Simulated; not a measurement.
# Single-point calculation of CuCl2 (part 1 of 2)

CuCl2 (3 atoms in the cell), computed with DFT LDA, spin-orbit coupling, plane waves, PAW.

The structure was built on a prototype by a generator; it need not be a known phase. It belongs to a series of runs on one base structure; here: spin-orbit coupling, direction held. Figures and captions count atoms from 1; the log counts them from 0 in places.

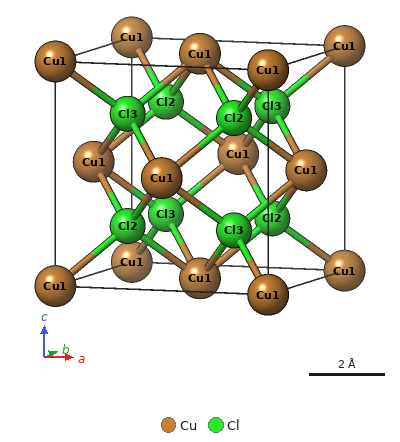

The input geometry (ball-and-stick view of the cell 4 times as large as that of the calculation, set on its symmetry axes, seen slightly off an axis; atoms are numbered from 1 in the order of the input). An atom can appear more than once, as a periodic image. Near neighbours in the periodic cell (some may lie outside the picture): Cu has 8 Cl at 2.64 Å; Cl has 4 Cu at 2.64 Å.

**Input**
```yaml
crystal:
  lattice:
    - [0.0, 3.04388664, 3.04388664]
    - [3.04388664, 0.0, 3.04388664]
    - [3.04388664, 3.04388664, 0.0]
  atoms:
    - { symbol: Cu, position: [0.0, 0.0, 0.0], spin: 1.0, spin_axis: [0.0, 0.0, 1.0] }
    - { symbol: Cl, position: [0.25, 0.25, 0.25] }
    - { symbol: Cl, position: [0.75, 0.75, 0.75] }
basis:
  ecutwfc: 420
  ecutrho_ratio: 4
kpoints:
  mp_grid: { grid: [5, 5, 5] }
hamiltonian:
  xc: lda
scf:
  occupations: { method: gaussian, width: 0.05 }
  lower_state_search: "off"
  max_iter: 150
output:
  forces: true
  stress: true
  eigenvalues: true
  populations: true
  hubbard: { sites: [{ site: 0, l: d }] }
magnetization:
  noncollinear: true
  spin_orbit: true
  spin_locking: { lock_directions: true }
```

Run as:
```bash
dft run input.yaml --threads 2 --pin off --max-ram 3072MiB --backend cpu --events-out ev --progress --plain --runs-dir out
```

**Log**
```
Warning: output.stress: scf.convergence.dr2_threshold = 1e-7 eV (the SCF's general default) is looser than the 3e-10 eV advised for a printed stress (1e-10 eV for each atom of the cell: 3). What an SCF threshold leaves in a stress goes as its square root, and in the free energy as the threshold itself, and one threshold admits the most on a small cell: of the crystals measured, under no hybrid functional and no lock of the moments, on runs that ended without the residual-converged pass, on stresses that held no estimate of that error, the worst erred by over 100 MPa in a component at 1e-7 eV an atom and by under 5 at 1e-10. Set scf.convergence.dr2_threshold to 3e-10 eV or tighter. The threshold is an SCF's pass mark: one that does not reach it within its budget of iterations ends unconverged, or closes short of it on a stop that the run arms, and scf.convergence.dr2_threshold's page says what that costs each kind of run
Warning: output.stress: the lock of the moments that magnetization.spin_locking holds to the close lets an SCF meet its threshold on dr2 anywhere within the lock's freeze window, and the stress can move with the moments there: no threshold on dr2 bounds that. The window is the square root of the freeze energy over magnetization.spin_locking.lambda. Set magnetization.spin_locking.freeze_energy_tol to 1e-7 of magnetization.spin_locking.lambda or tighter (1e-7 eV at magnetization.spin_locking.lambda's default), and hold the SCF's own gates tight with it: the threshold on dr2 and, on a non-collinear run, whose gate on the magnetisation can be let go, scf.convergence.magnetization_residual_energy_tol, under 2e-7 eV over the cell's volume in cubic angstroms (a run under these bars is not thereby shown to hold its stress)
Engine: dft, x86_64-unknown-linux-gnu
Pseudopotentials: kind: paw_fr
Pseudopotential: Cu, paw_fr, valence charge 19, recommended cutoff 420 eV (normal), Cu.paw#standard-fr
Pseudopotential: Cl, paw_fr, valence charge 7, recommended cutoff 420 eV (normal), Cl.paw#standard-fr
Functional definition: SPW92
  exchange = slater_x
  correlation = pw_c
Crystal: 3 atoms, lattice volume = 56.405 Å³
Basis set: ecut = 420 eV, 1067 PW (Γ)
Bands: 42, of which v1, the nominal top of the filled ones, is band 33 counted from 1 (32 counted from 0)
Symmetry: 8 space group operations + 8 with time reversal
Magnetic group: BNS 139.537 (UNI 1197), of the structure as read, at distance tolerance 3.8e-5 Å
k-points: 18 of 125 (time reversal used)
Projection manifold: j_resolved (fully-relativistic pseudo-atomic orbitals)
Non-local potential: Cu, projectors of the file, l = 0: 3, l = 1: 4, l = 2: 6, l = 3: 2
Non-local potential: Cl, projectors of the file, l = 0: 2, l = 1: 4, l = 2: 4
PAW form: soft (Blöchl's): semilocal exchange-correlation on the pseudo side does not see the compensation charge
PAW frozen core: Cu, regenerated for the run's functional, and the local potential with it (the file was generated under x = pbe(κ = 0.804, μ = 0.2195149727645171), c = pbe(β = 0.06672455060314922))
PAW frozen core: Cl, regenerated for the run's functional, and the local potential with it (the file was generated under x = pbe(κ = 0.804, μ = 0.2195149727645171), c = pbe(β = 0.06672455060314922))
PAW one-centre angular grid: Cu, 590 points (default); XC on 64 Gauss nodes
PAW one-centre angular grid: Cl, 110 points (default); XC on 64 Gauss nodes
Initial density: superposition of atomic densities (chi_scale 0.1, normalization cell, long waves kept (reshape's long-wave potential 0.00 eV rms))
Starting moments: Σ|m| = 1 μB on 1 of 3 sites
Initial wavefunctions: pseudopotential atomic-orbital guess
Functional: x = slater, c = lda
```

Timing: the run behind this (3 atoms in its input) took 12 s (wall time) on 2 threads of Intel Xeon Platinum 8488C (Sapphire Rapids), with a peak memory of 0.53 GiB. The host was shared, and the program was a development build.
